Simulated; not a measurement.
Structure (in its standard cell), the geometry relaxed with DFT, PAW plane waves, pbe; the starting structure was generated, so it need not be a known form of this composition:

```xyz
10
Lattice="8.1525 0.0000 0.0000 0.0000 10.3804 0.0000 0.0000 0.0000 4.6680" Properties=species:S:1:pos:R:3 pbc="T T T"
Hg    4.0763    5.1902    0.0000
Hg    0.0000    0.0000    0.0000
Cs    3.1969    8.6526    2.3340
Cs    4.9556    1.7278    2.3340
Cs    7.2732    6.9179    2.3340
Cs    0.8794    3.4624    2.3340
S     1.9515    6.1471    0.0000
S     6.2010    4.2332    0.0000
S     6.0278    9.4234    0.0000
S     2.1247    0.9569    0.0000
```

Question: Predict the [001] zone-axis pattern (300 kV, kinematic, B = 1 Å²).

Answer: The spots form a rectangular net whose two shortest vectors correspond to d = 10.38 Å and 8.15 Å, 90.0° apart. They are 0 1 0 (itself extinct) and 1 0 0 (itself extinct). The pattern has symmetry 2mm. A screw axis and a glide plane both extinguish reflections such as 0 1 0, 1 0 0, 0 3 0; reflections such as 1 -1 0, 1 1 0, 2 -3 0 are allowed by the space group alone, but for these atoms absent or too weak to see.

Strongest reflections with d > 2.39 Å, one of each family (|F|² from tabulated Gaussian fits of the electron scattering factors, times a small damping for the curvature of the Ewald sphere):

```
  hkl  d (Å)  I (strongest = 100)
1 3 0  3.185                  100
3 2 0  2.407                   52
2 1 0  3.794                   50
3 1 0  2.629                   30
1 4 0  2.473                   30
2 0 0  4.076                    6
```

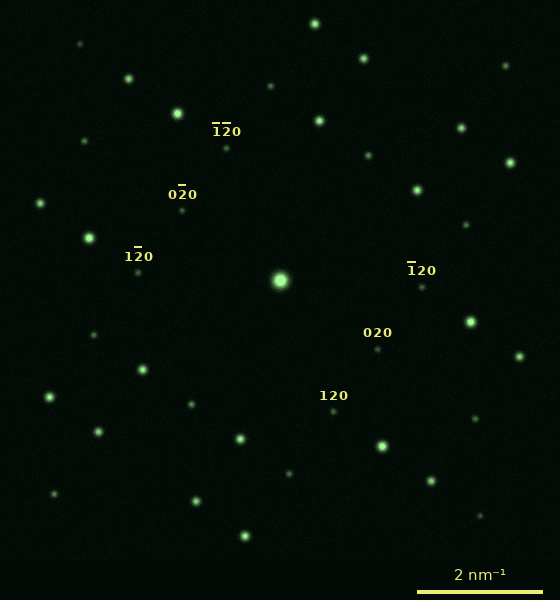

Calculated pattern, seen from the source side with [001] pointing towards the source.

Cost: the run behind this (10 atoms in its input) took 3.4 min of wall time on 2 threads of Arm Neoverse V1, with a peak memory of 1.1 GiB. The command was `dft run input.yaml --threads 2 --pin off --max-ram 2560MiB --backend cpu --events-out ev --progress --plain --runs-dir out`. The host was shared, so the time is rough. The program was a development build.
